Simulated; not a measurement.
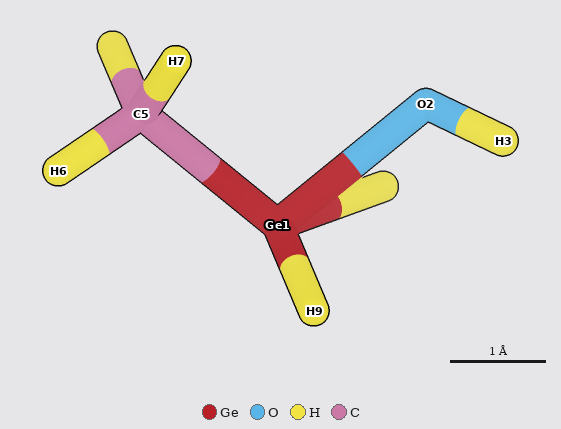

Fig. 1: The structure as given in the input (stick view, seen at a tilt; atoms are numbered from 1 in the order of the input). Sticks mark near contacts.

Molecular dynamics of CH$_{6}$GeO (part 1 of 3)

CH$_{6}$GeO, computed with RKS CAM-B3LYP/def2-SVP.

It belongs to a series of runs on one base structure; here: dynamics from the highest image of the converged band. Figures and captions count atoms from 1; the log counts them from 0 in places.

## Input
```yaml
crystal:
  periodic: [false, false, false]
  atoms:
    - { symbol: Ge, position_ang: [0.012487, -0.105276, -0.315378] }
    - { symbol: O, position_ang: [0.9794, 0.342867, 1.401971] }
    - { symbol: H, position_ang: [0.896298, -0.371213, 2.053235] }
    - { symbol: H, position_ang: [1.52346, -0.218566, 0.263627] }
    - { symbol: C, position_ang: [-0.91985, 1.565012, -0.718602] }
    - { symbol: H, position_ang: [-1.639286, 1.414439, -1.53708] }
    - { symbol: H, position_ang: [-1.469485, 1.887813, 0.178365] }
    - { symbol: H, position_ang: [-0.20916, 2.349653, -1.00826] }
    - { symbol: H, position_ang: [-1.087266, -1.105731, 0.143523] }
basis:
  gaussian: { orbitals: def2-SVP }
hamiltonian:
  xc: cam_b3lyp
md:
  timestep: 0.5
  n_steps: 200
  ensemble: nve
  temperature: 300.0
  initial_velocities: maxwell_boltzmann
  seed: 5598
```

Hardware: 4 threads of Arm Neoverse V1, 24 GiB of memory available, shared host.

Launch command:
```bash
dft run input.yaml --threads 4 --pin off --max-ram 5120MiB --backend cpu --events-out ev --progress --plain --runs-dir out
```

## Log
```
Engine: dft, aarch64-unknown-linux-gnu
Functional definition: CAM-B3LYP
  parameter alpha = 0.19
  parameter beta = 0.46
  parameter omega = 0.33/bohr
  parameter ac = 0.81
  exchange = (1 - alpha - beta)*b88_x + beta*b88_x_sr(omega) + alpha*exact_x + beta*exact_x_lr(omega)
  correlation = (1 - ac)*vwn5_c + ac*lyp_c
972 factors; integrals over basis functions are off by at most 3.2e-4 eV
285 factors; integrals over basis functions are off by at most 1.3e-6 eV
mean field evaluation 1: about -59683.2425 eV, gradient 6.0e1 eV
mean field evaluation 2: about -59671.9079 eV, gradient 9.6e1 eV
mean field evaluation 4: about -59690.2294 eV, gradient 3.9e0 eV
mean field evaluation 8: about -59690.2722 eV, gradient 6.8e-2 eV
mean field evaluation 16: about -59690.2722 eV, gradient 8.8e-5 eV
mean field -59690.27218170 eV, -2193.5770431578 hartree, gradient 8.8e-5 eV, S^2 0.000000; 0 other end points of the search recorded, 0 dependent functions left out
the calculation of the forces begins
reference -59690.27229287 eV, -2193.5770472433 hartree; 26, 26 occupied and 64, 64 virtual orbitals, 972 factors
md step     0: t =     0.00 fs  T =   300.0 K  F+E_penalty+E_count = -59690.27218170 eV  E_kin = 0.271446 eV  conserved = -59690.00073570 eV  (26 SCF iters)
these checks for a lower state are left out or cut short: starts, cluster_reference, orbital_swaps, neighbouring_geometries, increment
972 factors; integrals over basis functions are off by at most 3.3e-4 eV
285 factors; integrals over basis functions are off by at most 1.3e-6 eV
mean field -59690.26497346 eV, -2193.5767782598 hartree, gradient 2.9e-5 eV, S^2 0.000000; 0 other end points of the search recorded, 0 dependent functions left out
the calculation of the forces begins
reference -59690.26508447 eV, -2193.5767823393 hartree; 26, 26 occupied and 64, 64 virtual orbitals, 972 factors
md step     1: t =     0.50 fs  T =   292.2 K  F+E_penalty+E_count = -59690.26497346 eV  E_kin = 0.264417 eV  conserved = -59690.00055660 eV  (28 SCF iters)
[... from here on the SCF iterations and repeated set-up lines of each step are left out, up to the last step ...]
md step     2: t =     1.00 fs  T =   271.6 K  F+E_penalty+E_count = -59690.24585690 eV  E_kin = 0.245766 eV  conserved = -59690.00009128 eV  (28 SCF iters)
md step     3: t =     1.50 fs  T =   246.0 K  F+E_penalty+E_count = -59690.22207077 eV  E_kin = 0.222548 eV  conserved = -59689.99952255 eV  (28 SCF iters)
md step     4: t =     2.00 fs  T =   224.8 K  F+E_penalty+E_count = -59690.20245364 eV  E_kin = 0.203373 eV  conserved = -59689.99908086 eV  (28 SCF iters)
md step     5: t =     2.50 fs  T =   215.5 K  F+E_penalty+E_count = -59690.19390406 eV  E_kin = 0.194981 eV  conserved = -59689.99892263 eV  (28 SCF iters)
md step     6: t =     3.00 fs  T =   221.0 K  F+E_penalty+E_count = -59690.19897581 eV  E_kin = 0.199928 eV  conserved = -59689.99904770 eV  (28 SCF iters)
md step     7: t =     3.50 fs  T =   239.3 K  F+E_penalty+E_count = -59690.21583501 eV  E_kin = 0.216513 eV  conserved = -59689.99932244 eV  (28 SCF iters)
md step     8: t =     4.00 fs  T =   266.0 K  F+E_penalty+E_count = -59690.24025056 eV  E_kin = 0.240667 eV  conserved = -59689.99958360 eV  (28 SCF iters)
md step     9: t =     4.50 fs  T =   296.6 K  F+E_penalty+E_count = -59690.26813550 eV  E_kin = 0.268413 eV  conserved = -59689.99972240 eV  (28 SCF iters)
md step    10: t =     5.00 fs  T =   328.9 K  F+E_penalty+E_count = -59690.29733404 eV  E_kin = 0.297627 eV  conserved = -59689.99970715 eV  (28 SCF iters)
md step    11: t =     5.50 fs  T =   363.2 K  F+E_penalty+E_count = -59690.32823777 eV  E_kin = 0.328670 eV  conserved = -59689.99956735 eV  (28 SCF iters)
md step    12: t =     6.00 fs  T =   402.3 K  F+E_penalty+E_count = -59690.36342484 eV  E_kin = 0.364043 eV  conserved = -59689.99938185 eV  (28 SCF iters)
md step    13: t =     6.50 fs  T =   450.0 K  F+E_penalty+E_count = -59690.40649398 eV  E_kin = 0.407203 eV  conserved = -59689.99929110 eV  (28 SCF iters)
md step    14: t =     7.00 fs  T =   508.9 K  F+E_penalty+E_count = -59690.45997013 eV  E_kin = 0.460465 eV  conserved = -59689.99950512 eV  (28 SCF iters)
md step    15: t =     7.50 fs  T =   577.0 K  F+E_penalty+E_count = -59690.52229198 eV  E_kin = 0.522067 eV  conserved = -59690.00022471 eV  (28 SCF iters)
md step    16: t =     8.00 fs  T =   645.2 K  F+E_penalty+E_count = -59690.58514698 eV  E_kin = 0.583745 eV  conserved = -59690.00140170 eV  (28 SCF iters)
md step    17: t =     8.50 fs  T =   698.8 K  F+E_penalty+E_count = -59690.63464853 eV  E_kin = 0.632243 eV  conserved = -59690.00240540 eV  (28 SCF iters)
md step    18: t =     9.00 fs  T =   727.8 K  F+E_penalty+E_count = -59690.66059477 eV  E_kin = 0.658496 eV  conserved = -59690.00209920 eV  (28 SCF iters)
md step    19: t =     9.50 fs  T =   742.1 K  F+E_penalty+E_count = -59690.67152956 eV  E_kin = 0.671485 eV  conserved = -59690.00004416 eV  (28 SCF iters)
md step    20: t =    10.00 fs  T =   774.1 K  F+E_penalty+E_count = -59690.69846687 eV  E_kin = 0.700454 eV  conserved = -59689.99801333 eV  (27 SCF iters)
md step    21: t =    10.50 fs  T =   851.7 K  F+E_penalty+E_count = -59690.76929474 eV  E_kin = 0.770656 eV  conserved = -59689.99863864 eV  (28 SCF iters)
md step    22: t =    11.00 fs  T =   964.4 K  F+E_penalty+E_count = -59690.87435113 eV  E_kin = 0.872637 eV  conserved = -59690.00171460 eV  (28 SCF iters)
md step    23: t =    11.50 fs  T =  1067.0 K  F+E_penalty+E_count = -59690.96985813 eV  E_kin = 0.965439 eV  conserved = -59690.00441864 eV  (28 SCF iters)
md step    24: t =    12.00 fs  T =  1117.5 K  F+E_penalty+E_count = -59691.01612947 eV  E_kin = 1.011138 eV  conserved = -59690.00499197 eV  (27 SCF iters)
md step    25: t =    12.50 fs  T =  1104.7 K  F+E_penalty+E_count = -59691.00339103 eV  E_kin = 0.999577 eV  conserved = -59690.00381452 eV  (28 SCF iters)
md step    26: t =    13.00 fs  T =  1045.8 K  F+E_penalty+E_count = -59690.94825403 eV  E_kin = 0.946265 eV  conserved = -59690.00198896 eV  (27 SCF iters)
md step    27: t =    13.50 fs  T =   970.3 K  F+E_penalty+E_count = -59690.87822699 eV  E_kin = 0.877920 eV  conserved = -59690.00030703 eV  (28 SCF iters)
md step    28: t =    14.00 fs  T =   906.7 K  F+E_penalty+E_count = -59690.81953822 eV  E_kin = 0.820429 eV  conserved = -59689.99910912 eV  (28 SCF iters)
md step    29: t =    14.50 fs  T =   876.3 K  F+E_penalty+E_count = -59690.79135292 eV  E_kin = 0.792883 eV  conserved = -59689.99847023 eV  (29 SCF iters)
md step    30: t =    15.00 fs  T =   890.5 K  F+E_penalty+E_count = -59690.80411363 eV  E_kin = 0.805740 eV  conserved = -59689.99837330 eV  (29 SCF iters)
md step    31: t =    15.50 fs  T =   951.2 K  F+E_penalty+E_count = -59690.85950835 eV  E_kin = 0.860706 eV  conserved = -59689.99880281 eV  (28 SCF iters)
md step    32: t =    16.00 fs  T =  1050.9 K  F+E_penalty+E_count = -59690.95063978 eV  E_kin = 0.950870 eV  conserved = -59689.99976989 eV  (28 SCF iters)
md step    33: t =    16.50 fs  T =  1172.3 K  F+E_penalty+E_count = -59691.06198649 eV  E_kin = 1.060705 eV  conserved = -59690.00128151 eV  (28 SCF iters)
md step    34: t =    17.00 fs  T =  1289.2 K  F+E_penalty+E_count = -59691.16973784 eV  E_kin = 1.166532 eV  conserved = -59690.00320562 eV  (29 SCF iters)
md step    35: t =    17.50 fs  T =  1370.0 K  F+E_penalty+E_count = -59691.24461946 eV  E_kin = 1.239627 eV  conserved = -59690.00499264 eV  (28 SCF iters)
md step    36: t =    18.00 fs  T =  1387.9 K  F+E_penalty+E_count = -59691.26120981 eV  E_kin = 1.255809 eV  conserved = -59690.00540049 eV  (27 SCF iters)
md step    37: t =    18.50 fs  T =  1341.4 K  F+E_penalty+E_count = -59691.21667736 eV  E_kin = 1.213684 eV  conserved = -59690.00299302 eV  (27 SCF iters)
md step    38: t =    19.00 fs  T =  1272.3 K  F+E_penalty+E_count = -59691.14953281 eV  E_kin = 1.151214 eV  conserved = -59689.99831882 eV  (27 SCF iters)
md step    39: t =    19.50 fs  T =  1251.5 K  F+E_penalty+E_count = -59691.12782776 eV  E_kin = 1.132371 eV  conserved = -59689.99545648 eV  (28 SCF iters)
md step    40: t =    20.00 fs  T =  1319.1 K  F+E_penalty+E_count = -59691.19133771 eV  E_kin = 1.193532 eV  conserved = -59689.99780528 eV  (27 SCF iters)
md step    41: t =    20.50 fs  T =  1440.8 K  F+E_penalty+E_count = -59691.30656495 eV  E_kin = 1.303654 eV  conserved = -59690.00291127 eV  (27 SCF iters)
md step    42: t =    21.00 fs  T =  1539.8 K  F+E_penalty+E_count = -59691.39937053 eV  E_kin = 1.393262 eV  conserved = -59690.00610822 eV  (27 SCF iters)
md step    43: t =    21.50 fs  T =  1562.6 K  F+E_penalty+E_count = -59691.41990419 eV  E_kin = 1.413899 eV  conserved = -59690.00600551 eV  (27 SCF iters)
md step    44: t =    22.00 fs  T =  1505.5 K  F+E_penalty+E_count = -59691.36618204 eV  E_kin = 1.362247 eV  conserved = -59690.00393457 eV  (28 SCF iters)
md step    45: t =    22.50 fs  T =  1399.3 K  F+E_penalty+E_count = -59691.26760368 eV  E_kin = 1.266155 eV  conserved = -59690.00144842 eV  (28 SCF iters)
md step    46: t =    23.00 fs  T =  1284.9 K  F+E_penalty+E_count = -59691.16198713 eV  E_kin = 1.162583 eV  conserved = -59689.99940390 eV  (28 SCF iters)
md step    47: t =    23.50 fs  T =  1197.4 K  F+E_penalty+E_count = -59691.08151753 eV  E_kin = 1.083402 eV  conserved = -59689.99811506 eV  (28 SCF iters)
md step    48: t =    24.00 fs  T =  1159.6 K  F+E_penalty+E_count = -59691.04690003 eV  E_kin = 1.049254 eV  conserved = -59689.99764650 eV  (28 SCF iters)
md step    49: t =    24.50 fs  T =  1180.0 K  F+E_penalty+E_count = -59691.06571585 eV  E_kin = 1.067725 eV  conserved = -59689.99799117 eV  (28 SCF iters)
md step    50: t =    25.00 fs  T =  1252.3 K  F+E_penalty+E_count = -59691.13227974 eV  E_kin = 1.133132 eV  conserved = -59689.99914767 eV  (28 SCF iters)
md step    51: t =    25.50 fs  T =  1355.7 K  F+E_penalty+E_count = -59691.22781053 eV  E_kin = 1.226706 eV  conserved = -59690.00110468 eV  (28 SCF iters)
md step    52: t =    26.00 fs  T =  1456.2 K  F+E_penalty+E_count = -59691.32126167 eV  E_kin = 1.317594 eV  conserved = -59690.00366763 eV  (27 SCF iters)
md step    53: t =    26.50 fs  T =  1511.3 K  F+E_penalty+E_count = -59691.37355697 eV  E_kin = 1.367490 eV  conserved = -59690.00606671 eV  (27 SCF iters)
md step    54: t =    27.00 fs  T =  1485.6 K  F+E_penalty+E_count = -59691.35077169 eV  E_kin = 1.344161 eV  conserved = -59690.00661070 eV  (27 SCF iters)
md step    55: t =    27.50 fs  T =  1377.2 K  F+E_penalty+E_count = -59691.24961650 eV  E_kin = 1.246091 eV  conserved = -59690.00352564 eV  (27 SCF iters)
md step    56: t =    28.00 fs  T =  1240.2 K  F+E_penalty+E_count = -59691.12011391 eV  E_kin = 1.122166 eV  conserved = -59689.99794820 eV  (27 SCF iters)
md step    57: t =    28.50 fs  T =  1159.7 K  F+E_penalty+E_count = -59691.04441503 eV  E_kin = 1.049286 eV  conserved = -59689.99512878 eV  (27 SCF iters)
md step    58: t =    29.00 fs  T =  1177.0 K  F+E_penalty+E_count = -59691.06309482 eV  E_kin = 1.064975 eV  conserved = -59689.99811977 eV  (27 SCF iters)
md step    59: t =    29.50 fs  T =  1250.2 K  F+E_penalty+E_count = -59691.13429948 eV  E_kin = 1.131175 eV  conserved = -59690.00312491 eV  (26 SCF iters)
md step    60: t =    30.00 fs  T =  1302.2 K  F+E_penalty+E_count = -59691.18384407 eV  E_kin = 1.178232 eV  conserved = -59690.00561224 eV  (28 SCF iters)
md step    61: t =    30.50 fs  T =  1287.5 K  F+E_penalty+E_count = -59691.17008110 eV  E_kin = 1.164950 eV  conserved = -59690.00513097 eV  (26 SCF iters)
md step    62: t =    31.00 fs  T =  1207.1 K  F+E_penalty+E_count = -59691.09549307 eV  E_kin = 1.092204 eV  conserved = -59690.00328907 eV  (28 SCF iters)
md step    63: t =    31.50 fs  T =  1087.9 K  F+E_penalty+E_count = -59690.98571621 eV  E_kin = 0.984391 eV  conserved = -59690.00132550 eV  (29 SCF iters)
md step    64: t =    32.00 fs  T =   962.4 K  F+E_penalty+E_count = -59690.87053839 eV  E_kin = 0.870816 eV  conserved = -59689.99972271 eV  (28 SCF iters)
md step    65: t =    32.50 fs  T =   858.4 K  F+E_penalty+E_count = -59690.77528326 eV  E_kin = 0.776688 eV  conserved = -59689.99859535 eV  (28 SCF iters)
md step    66: t =    33.00 fs  T =   795.8 K  F+E_penalty+E_count = -59690.71804145 eV  E_kin = 0.720036 eV  conserved = -59689.99800537 eV  (28 SCF iters)
md step    67: t =    33.50 fs  T =   784.8 K  F+E_penalty+E_count = -59690.70816879 eV  E_kin = 0.710092 eV  conserved = -59689.99807717 eV  (28 SCF iters)
md step    68: t =    34.00 fs  T =   823.7 K  F+E_penalty+E_count = -59690.74425374 eV  E_kin = 0.745286 eV  conserved = -59689.99896785 eV  (27 SCF iters)
md step    69: t =    34.50 fs  T =   896.5 K  F+E_penalty+E_count = -59690.81194541 eV  E_kin = 0.811197 eV  conserved = -59690.00074812 eV  (28 SCF iters)
md step    70: t =    35.00 fs  T =   973.0 K  F+E_penalty+E_count = -59690.88356750 eV  E_kin = 0.880396 eV  conserved = -59690.00317105 eV  (27 SCF iters)
md step    71: t =    35.50 fs  T =  1014.3 K  F+E_penalty+E_count = -59690.92306434 eV  E_kin = 0.917731 eV  conserved = -59690.00533291 eV  (27 SCF iters)
md step    72: t =    36.00 fs  T =   989.6 K  F+E_penalty+E_count = -59690.90094576 eV  E_kin = 0.895423 eV  conserved = -59690.00552276 eV  (27 SCF iters)
md step    73: t =    36.50 fs  T =   903.3 K  F+E_penalty+E_count = -59690.81964678 eV  E_kin = 0.817359 eV  conserved = -59690.00228805 eV  (27 SCF iters)
md step    74: t =    37.00 fs  T =   811.5 K  F+E_penalty+E_count = -59690.73140133 eV  E_kin = 0.734222 eV  conserved = -59689.99717981 eV  (27 SCF iters)
md step    75: t =    37.50 fs  T =   791.8 K  F+E_penalty+E_count = -59690.71161895 eV  E_kin = 0.716440 eV  conserved = -59689.99517877 eV  (27 SCF iters)
md step    76: t =    38.00 fs  T =   873.4 K  F+E_penalty+E_count = -59690.78889461 eV  E_kin = 0.790276 eV  conserved = -59689.99861850 eV  (27 SCF iters)
md step    77: t =    38.50 fs  T =  1005.8 K  F+E_penalty+E_count = -59690.91370822 eV  E_kin = 0.910078 eV  conserved = -59690.00363038 eV  (27 SCF iters)
md step    78: t =    39.00 fs  T =  1110.3 K  F+E_penalty+E_count = -59691.01054900 eV  E_kin = 1.004591 eV  conserved = -59690.00595752 eV  (27 SCF iters)
md step    79: t =    39.50 fs  T =  1143.3 K  F+E_penalty+E_count = -59691.03970013 eV  E_kin = 1.034510 eV  conserved = -59690.00519052 eV  (27 SCF iters)
md step    80: t =    40.00 fs  T =  1110.6 K  F+E_penalty+E_count = -59691.00783410 eV  E_kin = 1.004858 eV  conserved = -59690.00297643 eV  (27 SCF iters)
md step    81: t =    40.50 fs  T =  1044.8 K  F+E_penalty+E_count = -59690.94607292 eV  E_kin = 0.945331 eV  conserved = -59690.00074239 eV  (27 SCF iters)
md step    82: t =    41.00 fs  T =   982.5 K  F+E_penalty+E_count = -59690.88814563 eV  E_kin = 0.888993 eV  conserved = -59689.99915261 eV  (27 SCF iters)
md step    83: t =    41.50 fs  T =   951.2 K  F+E_penalty+E_count = -59690.85904469 eV  E_kin = 0.860691 eV  conserved = -59689.99835389 eV  (28 SCF iters)
md step    84: t =    42.00 fs  T =   965.4 K  F+E_penalty+E_count = -59690.87175080 eV  E_kin = 0.873479 eV  conserved = -59689.99827154 eV  (28 SCF iters)
md step    85: t =    42.50 fs  T =  1026.7 K  F+E_penalty+E_count = -59690.92776377 eV  E_kin = 0.928958 eV  conserved = -59689.99880624 eV  (28 SCF iters)
md step    86: t =    43.00 fs  T =  1125.6 K  F+E_penalty+E_count = -59691.01841189 eV  E_kin = 1.018480 eV  conserved = -59689.99993207 eV  (29 SCF iters)
md step    87: t =    43.50 fs  T =  1242.0 K  F+E_penalty+E_count = -59691.12544218 eV  E_kin = 1.123771 eV  conserved = -59690.00167122 eV  (29 SCF iters)
md step    88: t =    44.00 fs  T =  1345.6 K  F+E_penalty+E_count = -59691.22138459 eV  E_kin = 1.217512 eV  conserved = -59690.00387257 eV  (29 SCF iters)
md step    89: t =    44.50 fs  T =  1400.6 K  F+E_penalty+E_count = -59691.27310212 eV  E_kin = 1.267321 eV  conserved = -59690.00578065 eV  (28 SCF iters)
md step    90: t =    45.00 fs  T =  1380.1 K  F+E_penalty+E_count = -59691.25451593 eV  E_kin = 1.248747 eV  conserved = -59690.00576929 eV  (29 SCF iters)
md step    91: t =    45.50 fs  T =  1291.1 K  F+E_penalty+E_count = -59691.17059203 eV  E_kin = 1.168192 eV  conserved = -59690.00240020 eV  (28 SCF iters)
md step    92: t =    46.00 fs  T =  1190.8 K  F+E_penalty+E_count = -59691.07477242 eV  E_kin = 1.077461 eV  conserved = -59689.99731134 eV  (28 SCF iters)
md step    93: t =    46.50 fs  T =  1155.8 K  F+E_penalty+E_count = -59691.04134253 eV  E_kin = 1.045804 eV  conserved = -59689.99553874 eV  (27 SCF iters)
md step    94: t =    47.00 fs  T =  1211.7 K  F+E_penalty+E_count = -59691.09545403 eV  E_kin = 1.096331 eV  conserved = -59689.99912289 eV  (28 SCF iters)
md step    95: t =    47.50 fs  T =  1306.3 K  F+E_penalty+E_count = -59691.18592371 eV  E_kin = 1.181976 eV  conserved = -59690.00394769 eV  (28 SCF iters)
md step    96: t =    48.00 fs  T =  1364.2 K  F+E_penalty+E_count = -59691.24033371 eV  E_kin = 1.234349 eV  conserved = -59690.00598422 eV  (29 SCF iters)
md step    97: t =    48.50 fs  T =  1346.7 K  F+E_penalty+E_count = -59691.22364746 eV  E_kin = 1.218539 eV  conserved = -59690.00510821 eV  (28 SCF iters)
md step    98: t =    49.00 fs  T =  1261.9 K  F+E_penalty+E_count = -59691.14471506 eV  E_kin = 1.141750 eV  conserved = -59690.00296500 eV  (30 SCF iters)
md step    99: t =    49.50 fs  T =  1142.0 K  F+E_penalty+E_count = -59691.03415249 eV  E_kin = 1.033343 eV  conserved = -59690.00080918 eV  (29 SCF iters)
md step   100: t =    50.00 fs  T =  1023.1 K  F+E_penalty+E_count = -59690.92492213 eV  E_kin = 0.925758 eV  conserved = -59689.99916388 eV  (28 SCF iters)
md step   101: t =    50.50 fs  T =   933.8 K  F+E_penalty+E_count = -59690.84308723 eV  E_kin = 0.844925 eV  conserved = -59689.99816205 eV  (30 SCF iters)
md step   102: t =    51.00 fs  T =   891.8 K  F+E_penalty+E_count = -59690.80478776 eV  E_kin = 0.806950 eV  conserved = -59689.99783825 eV  (28 SCF iters)
md step   103: t =    51.50 fs  T =   902.9 K  F+E_penalty+E_count = -59690.81519639 eV  E_kin = 0.816944 eV  conserved = -59689.99825236 eV  (29 SCF iters)
md step   104: t =    52.00 fs  T =   959.3 K  F+E_penalty+E_count = -59690.86751958 eV  E_kin = 0.868035 eV  conserved = -59689.99948430 eV  (29 SCF iters)
md step   105: t =    52.50 fs  T =  1039.5 K  F+E_penalty+E_count = -59690.94210238 eV  E_kin = 0.940573 eV  conserved = -59690.00152920 eV  (30 SCF iters)
```

Run time: the CAM-B3LYP/def2-SVP dynamics run behind this (9 atoms in its input) took 3.5 min on 4 threads of Arm Neoverse V1. The machine was shared, and the program was a development build.
